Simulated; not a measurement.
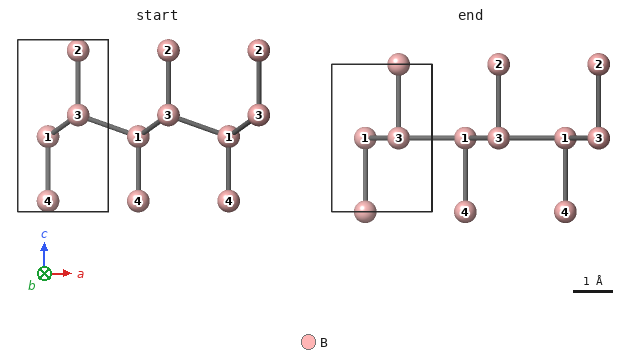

The structure of solid B (built on the lonsdaleite_194 type) (coarse preliminary run) before (left) and after (right) a relaxation, at one scale.

Style: ball-and-stick. Shown: the cell of the calculation, repeated 3 × 1 × 1 with one cell outlined, along the b axis.

Case: lonsdaleite type (P6_3/mmc, No. 194).

Theory: DFT PBEsol, scalar-relativistic, plane waves, PAW. Set-up: plane-wave cutoff 420 eV; k-point mesh 9 × 9 × 4; occupations gaussian; smearing width 0.1 eV; no spin polarisation; cell and atoms relaxed; force threshold 0.04 eV/Å; at most 70 steps.

Question: Describe what moved and what it gained.

Answer: The largest moves relative to the cell, 0.24 Å, are those of B1, B2, B3 and B4. B2 goes along +c. Cell: a = b 2.709 → 3.001 Å (+10.8 %), c 4.470 → 3.829 Å (−14.3 %). Volume +5.1 %. Among the contacts that change: B1–B4 2.794 → 1.915 Å, B1–B4 (another image) 1.676 → 1.915 Å, B1–B3 1.661 → 1.733 Å. New bonds form: B1–B4 (2.79 → 1.91 Å), B2–B3 (2.79 → 1.91 Å). Bond angles that change, for instance: B3–B1–B4 109.7° → 90.0°, B3–B1–B3 109.3° → 120.0°. The space group (tolerance 0.01 Å) goes from P6_3/mmc (No. 194) to P6/mmm (No. 191). After 8 accepted moves (10 points after the start) the energy has fallen by 413 meV per atom. Largest force component: 0.13 eV/Å at the start, under 0.0001 eV/Å at the end. Pressure: 36.77 GPa at the start and −0.12 GPa at the end. At 2 points the geometry stayed and the basis and grid were re-selected for the new cell (energy shift of 6.5 meV per atom at most each time).

Timing: the PBEsol cell relaxation behind this (4 atoms in its input) needed 15 s of wall time on one thread (processor not recorded). The program was a development build.
